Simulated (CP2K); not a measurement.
**CH6F2GaN (SMILES [CH3][Ga-]([NH3+])([F])[F]), step by step**

Aim: a structure relaxation (PM6), then a short trajectory (PM6) of CH6F2GaN. 

Program for the calculation: CP2K 2026.2.

**1. The system as given**

CH6F2GaN has 11 atoms, charge 0, and is taken as a singlet. SMILES: `[CH3][Ga-]([NH3+])([F])[F]`. The shape comes from GFN2-xTB, which is rough for such elements, and wasn't checked as a minimum. The run starts from this shape.

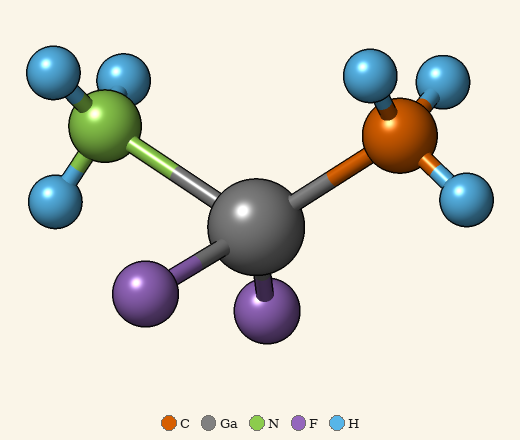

The structure, seen from a chosen angle (carbon orange, gallium grey, nitrogen green, fluorine purple, hydrogen blue).

**2. A structure relaxation at PM6 (run 1)**

File mol.inp:

```
&GLOBAL
    PROJECT_NAME mol
    RUN_TYPE GEO_OPT
    PRINT_LEVEL LOW
&END GLOBAL
&FORCE_EVAL
    METHOD QUICKSTEP
    &DFT
        CHARGE 0
        MULTIPLICITY 1
        &QS
            METHOD PM6
            EPS_DEFAULT 1.0E-10
            &SE
                &COULOMB
                    CUTOFF [angstrom] 50
                    RC_RANGE [angstrom] 0
                &END COULOMB
                &EXCHANGE
                    CUTOFF [angstrom] 50
                    RC_RANGE [angstrom] 0
                &END EXCHANGE
            &END SE
        &END QS
        ! cluster boundary conditions
        &POISSON
            PERIODIC NONE
            POISSON_SOLVER ANALYTIC
        &END POISSON
        ! self-consistent field
        &SCF
            SCF_GUESS ATOMIC
            EPS_SCF 1.0E-06
            MAX_SCF 150
            ADDED_MOS 4
            &DIAGONALIZATION
                ALGORITHM STANDARD
            &END DIAGONALIZATION
            &MIXING
                METHOD DIRECT_P_MIXING
                ALPHA 0.4
            &END MIXING
        &END SCF
        &PRINT
            &MOMENTS
                PERIODIC F
                REFERENCE COM
                MAX_MOMENT 1
            &END MOMENTS
            &MULLIKEN OFF
            &END MULLIKEN
            &HIRSHFELD OFF
            &END HIRSHFELD
        &END PRINT
    &END DFT
    ! atoms, cell and kinds
    &SUBSYS
        &CELL
            ABC [angstrom] 15 13.3 13.2
            PERIODIC NONE
        &END CELL
        &COORD
            C      5.760245     6.804285     7.142615
            Ga     7.574435     6.789945     6.278635
            N      9.306295     6.004895     7.388825
            F      7.981775     5.626705     5.002285
            F      8.503915     8.287025     6.065935
            H      5.775035     7.437315     8.026565
            H      5.022215     7.198125     6.443955
            H      5.471205     5.793315     7.419665
            H      9.977785     6.159405     6.635215
            H      9.614315     6.537635     8.197715
            H      9.305425     5.012975     7.610505
        &END COORD
    &END SUBSYS
&END FORCE_EVAL
! ionic moves
&MOTION
    &GEO_OPT
        OPTIMIZER BFGS
        MAX_ITER 100
        MAX_FORCE 4.5E-04
        RMS_FORCE 3.0E-04
    &END GEO_OPT
    &PRINT
        &TRAJECTORY
            &EACH
                GEO_OPT 1
            &END EACH
        &END TRAJECTORY
        &FORCES ON
            &EACH
                GEO_OPT 1
            &END EACH
        &END FORCES
        &RESTART OFF
        &END RESTART
        &RESTART_HISTORY OFF
        &END RESTART_HISTORY
    &END PRINT
&END MOTION
```

The run is started by

```sh
$ OMP_NUM_THREADS=1 cp2k.psmp -i mol.inp > mol.out 2>&1
```

The log of the run:

```text
CP2K| version string:                                       CP2K version 2026.2
[...]
 GLOBAL| Method name                                                        CP2K
[...]
 GLOBAL| Run type                                                        GEO_OPT
[...]
                             - Atoms:                                         11
[...]
                             - Spherical basis functions:                     26
[...]
 Number of electrons:                                                         32
[...]
     1 P_Mix/Diag. 0.40E+00    0.0     0.80919030       -44.3940286283 -4.44E+01
[...]
  *** SCF run converged in    18 steps ***
[...]
 ENERGY| Total FORCE_EVAL ( QS ) energy [hartree]            -51.020623254200871
[...]
 OPT| Step number                                                              0
[...]
 OPT| Total energy [hartree]                                      -51.0206232542
[...]
 OPT| Step number                                                             15
[...]
 OPT| Total energy [hartree]                                      -51.0286302342
[...]
 OPT| Step number                                                             16
[...]
 OPT| Total energy [hartree]                                      -51.0286305624
[...]
 ***                    GEOMETRY OPTIMIZATION COMPLETED                      ***
[...]
     8 DIIS/Diag.  0.11E-06    0.0     0.00000044       -51.0286305624 -2.65E-12
  *** SCF run converged in     8 steps ***
  Core-core repulsion energy [eV]:                           2215.86040875863955
  Core Hamiltonian energy [eV]:                             -2319.42764502170303
  Two-electron integral energy [eV]:                        -2569.98483529101395
  Electronic energy [eV]:                                   -3604.42006266721000
  Total energy [eV]:                                        -1388.55965390857091
  Atomic reference energy [eV]:                              1381.47763927850929
  Heat of formation [kcal/mol]:                              -163.31515006217228
[...]
 SE_DIPOLE| Moment [Debye]         -1.94646708       2.85624378      -6.18677890
 SE_DIPOLE| Derivative [a.u.]       0.00000000       0.00000000       0.00000000
 ENERGY| Total FORCE_EVAL ( QS ) energy [hartree]            -51.028630562425882
[...]
```

Wall time 0.5 s (1 thread of Arm Neoverse V2, shared host).

Step by step:

| step | energy from the first frame kept (eV) | largest force (eV/Å) |
| --- | --- | --- |
| 1 | 0.0000 | 0.3587 |
| 2 | -0.0390 | 0.4136 |
| 3 | -0.0588 | 0.2552 |
| 4 | -0.0686 | 0.2254 |
| 5 | -0.0761 | 0.1249 |
| 6 | -0.0802 | 0.0886 |
| 7 | -0.0846 | 0.1064 |
| 8 | -0.0904 | 0.1074 |
| 9 | -0.0959 | 0.1071 |
| 10 | -0.0992 | 0.0780 |
| 11 | -0.1015 | 0.0624 |
| 12 | -0.1022 | 0.0260 |
| 13 | -0.1023 | 0.0138 |
| 14 | -0.1023 | 0.0058 |
| 15 | -0.1023 | 0.0045 |
| 16 | -0.1024 | 0.0030 |
| 17 | -0.1024 | 0.0030 |

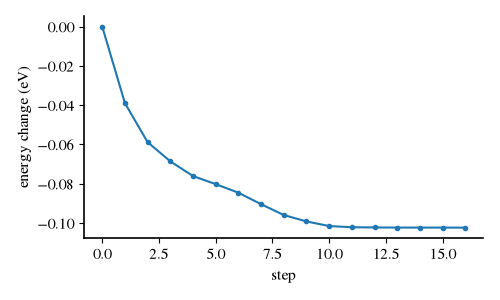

Energy along the run.

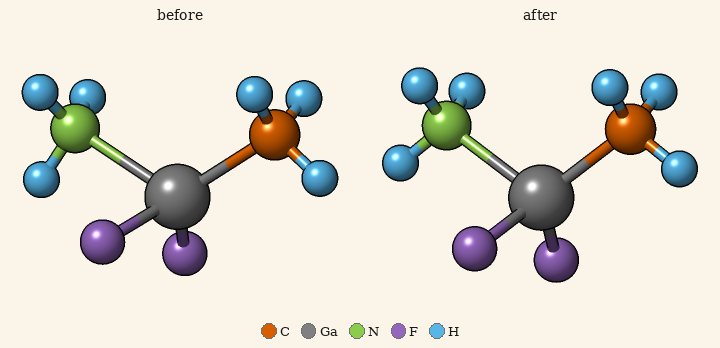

Before and after, at one scale.

After the run. Bond lengths: C1–Ga2 1.940 Å, Ga2–N3 2.115 Å, Ga2–F4 1.766 Å, Ga2–F5 1.766 Å, C1–H6 1.099 Å, C1–H7 1.105 Å, C1–H8 1.099 Å, N3–H9 1.027 Å, N3–H10 1.023 Å, N3–H11 1.022 Å. Some angles: C1–Ga2–N3 111.6°, C1–Ga2–F4 120.2°, C1–Ga2–F5 120.2°, N3–Ga2–F4 94.6°, N3–Ga2–F5 94.6°, F4–Ga2–F5 109.4°, Ga2–C1–H6 112.0°, Ga2–C1–H7 109.5°, Ga2–C1–H8 112.1°, Ga2–N3–H9 110.2°.

**3. Molecular dynamics at PM6 (NVE dynamics) (run 2)**

File job.py:

```python
import numpy as np
from ase import Atoms
from ase.calculators.cp2k import CP2K
from ase import units
from ase.md.verlet import VelocityVerlet
from ase.md.velocitydistribution import MaxwellBoltzmannDistribution, Stationary, ZeroRotation

atoms = Atoms(['C', 'Ga', 'N', 'F', 'F', 'H', 'H', 'H', 'H', 'H', 'H'],
              positions=[(5.933490, 6.758606, 7.171678),
                         (7.614494, 6.812958, 6.203883),
                         (9.203863, 6.035780, 7.362543),
                         (7.887794, 5.726003, 4.838523),
                         (8.409312, 8.359078, 5.890495),
                         (5.956916, 7.385540, 8.074319),
                         (5.123491, 7.145213, 6.526764),
                         (5.656627, 5.735318, 7.461976),
                         (10.079308, 6.063554, 6.827068),
                         (9.368607, 6.568528, 8.219634),
                         (9.058730, 5.061059, 7.635006)])
atoms.set_cell([15.0, 13.3, 13.4])
atoms.center()
template = """
&FORCE_EVAL
   METHOD Quickstep
   &DFT
      &QS
         METHOD PM6
         EPS_DEFAULT 1.0E-10
         &SE
            &COULOMB
               CUTOFF [angstrom] 50
               RC_RANGE [angstrom] 0
            &END COULOMB
            &EXCHANGE
               CUTOFF [angstrom] 50
               RC_RANGE [angstrom] 0
            &END EXCHANGE
         &END SE
      &END QS
      &POISSON
         PERIODIC NONE
         POISSON_SOLVER ANALYTIC
      &END POISSON
      &SCF
         SCF_GUESS ATOMIC
         EPS_SCF 1.0E-06
         MAX_SCF 150
         ADDED_MOS 4
         &DIAGONALIZATION
            ALGORITHM STANDARD
         &END DIAGONALIZATION
         &MIXING
            METHOD DIRECT_P_MIXING
            ALPHA 0.4
         &END MIXING
      &END SCF
      ! extra output
      &PRINT
         &MOMENTS
            PERIODIC F
            REFERENCE COM
            MAX_MOMENT 1
         &END MOMENTS
         &MULLIKEN OFF
         &END MULLIKEN
         &HIRSHFELD OFF
         &END HIRSHFELD
      &END PRINT
   &END DFT
   ! structure
   &SUBSYS
   &END SUBSYS
&END FORCE_EVAL
"""
calc = CP2K(command="cp2k.psmp -s", label="calc", inp=template, basis_set=None, basis_set_file=None, potential_file=None, pseudo_potential=None, xc=None, cutoff=None, max_scf=None, charge=None, uks=False,
            force_eval_method=None, print_level="LOW", poisson_solver=None, stress_tensor=False)
atoms.calc = calc
MaxwellBoltzmannDistribution(atoms, temperature_K=300, rng=np.random.default_rng(1313))
Stationary(atoms)
ZeroRotation(atoms)
dyn = VelocityVerlet(atoms, timestep=0.5 * units.fs, trajectory="md.traj")
def report():
    print(f"{dyn.nsteps:4d} {atoms.get_potential_energy():16.6f} {atoms.get_kinetic_energy():10.6f} {atoms.get_temperature():8.1f}")
dyn.attach(report)
print("step   Epot/eV   Ekin/eV   T/K")
dyn.run(50)
```

The run is started by

```sh
$ OMP_NUM_THREADS=1 python job.py
```

The log of the run (excerpt; [...] marks lines left out):

```text
job.py:78: DeprecationWarning: Use thermalize_momenta
  MaxwellBoltzmannDistribution(atoms, temperature_K=300, rng=np.random.default_rng(1313))
step   Epot/eV   Ekin/eV   T/K
   0     -1388.559654   0.300170    211.1
   1     -1388.555398   0.295969    208.2
   2     -1388.543475   0.284183    199.9
   3     -1388.526006   0.266896    187.7
   4     -1388.505858   0.246938    173.7
   5     -1388.486023   0.227261    159.8
   6     -1388.469015   0.210352    147.9
   7     -1388.456425   0.197788    139.1
   8     -1388.448691   0.190010    133.6
   9     -1388.445111   0.186328    131.0
  10     -1388.444086   0.185171    130.2
  11     -1388.443562   0.184522    129.8
  12     -1388.441591   0.182467    128.3
  13     -1388.436886   0.177747    125.0
  14     -1388.429246   0.170171    119.7
  15     -1388.419705   0.160760    113.1
  16     -1388.410321   0.151538    106.6
  17     -1388.403621   0.144981    102.0
  18     -1388.401832   0.143269    100.8
  19     -1388.406139   0.147555    103.8
  20     -1388.416215   0.157512    110.8
  21     -1388.430212   0.171323    120.5
  22     -1388.445223   0.186131    130.9
  23     -1388.458065   0.198807    139.8
  24     -1388.466131   0.206785    145.4
  25     -1388.468047   0.208712    146.8
  26     -1388.463962   0.204727    144.0
[... 11 lines of this table left out ...]
  38     -1388.487974   0.228702    160.8
  39     -1388.485306   0.226123    159.0
  40     -1388.479161   0.220125    154.8
  41     -1388.471864   0.212992    149.8
  42     -1388.465990   0.207249    145.8
  43     -1388.463591   0.204907    144.1
  44     -1388.465547   0.206824    145.5
  45     -1388.471259   0.212413    149.4
  46     -1388.478802   0.219784    154.6
  47     -1388.485483   0.226294    159.2
  48     -1388.488623   0.229313    161.3
  49     -1388.486309   0.226960    159.6
  50     -1388.477895   0.218597    153.7
```

calc.out (excerpt; [...] marks lines left out):

```text
CP2K| version string:                                       CP2K version 2026.2
[...]
 GLOBAL| Method name                                                        CP2K
[...]
 GLOBAL| Run type                                                   ENERGY_FORCE
[...]
 *** WARNING in qs_kind_types.F:2264 :: Information provided in the input ***
 *** file regarding BASIS for KIND <C> will be ignored!                   ***
 *** WARNING in qs_kind_types.F:2264 :: Information provided in the input ***
 *** file regarding BASIS for KIND <Ga> will be ignored!                  ***
 *** WARNING in qs_kind_types.F:2264 :: Information provided in the input ***
 *** file regarding BASIS for KIND <N> will be ignored!                   ***
 *** WARNING in qs_kind_types.F:2264 :: Information provided in the input ***
 *** file regarding BASIS for KIND <F> will be ignored!                   ***
[...]
  *** SCF run converged in     8 steps ***
[...]
     8 DIIS/Diag.  0.40E-06    0.0     0.00000130       -51.0244212043 -1.54E-11
[...]
  *** SCF run converged in     9 steps ***
  Core-core repulsion energy [eV]:                           2215.04013268712242
  Core Hamiltonian energy [eV]:                             -2319.57204018234779
  Two-electron integral energy [eV]:                        -2567.82640790633786
  Electronic energy [eV]:                                   -3603.48524413551695
  Total energy [eV]:                                        -1388.44511144839407
  Atomic reference energy [eV]:                              1381.47763927850929
  Heat of formation [kcal/mol]:                              -160.67373797120393
[...]
 SE_DIPOLE| Moment [Debye]         -2.07023982       2.71866094      -6.11246238
 SE_DIPOLE| Derivative [a.u.]       0.00000000       0.00000000       0.00000000
 ENERGY| Total FORCE_EVAL ( QS ) energy [hartree]            -51.024421204284550
[...]
 Number of electrons:                                                         32
[...]
     5 DIIS/Diag.  0.71E-04    0.0     0.
```

Wall time 1.6 s (1 thread of Arm Neoverse V2, shared host).

Step by step:

```
step  potential energy change (eV)  largest force (eV/Å)  temperature (K)
   0                        0.0000                0.0030              211
   3                        0.0336                0.8597              188
   6                        0.0906                1.2853              148
   9                        0.1145                1.3648              131
  12                        0.1181                1.1770              128
  15                        0.1399                1.3055              113
  18                        0.1578                1.7495              101
  21                        0.1294                1.4502              120
  24                        0.0935                0.7765              145
  27                        0.1042                0.7725              138
  30                        0.1305                1.2011              120
  33                        0.1179                1.2018              129
  36                        0.0812                1.1024              154
  39                        0.0743                1.0591              159
  42                        0.0937                1.2087              146
  45                        0.0884                1.2018              149
  48                        0.0710                0.6992              161
  50                        0.0818                1.1059              154
```

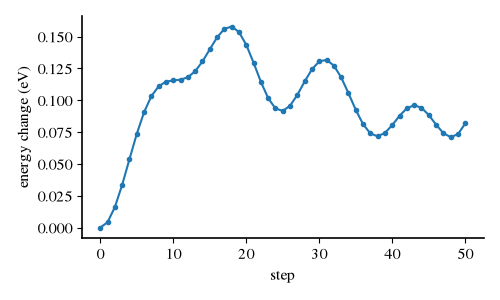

Energy along the run.

**4. Results**

```
                                      quantity            value
           run 1, PM6: total energy at the end     -51.02863 Eh
                     run 1, PM6: dipole moment           7.09 D
                 run 1, PM6: heat of formation  -163.3 kcal/mol
run 2, PM6: potential energy of the last frame     -51.02563 Eh
```

The optimisation (run 1, PM6) took 16 steps. The run spans only 25 fs, so it is not equilibrated: the temperature averages 145 K over its second half, against 211 K at the start, as kinetic energy flows into the vibrations of a start near a minimum.
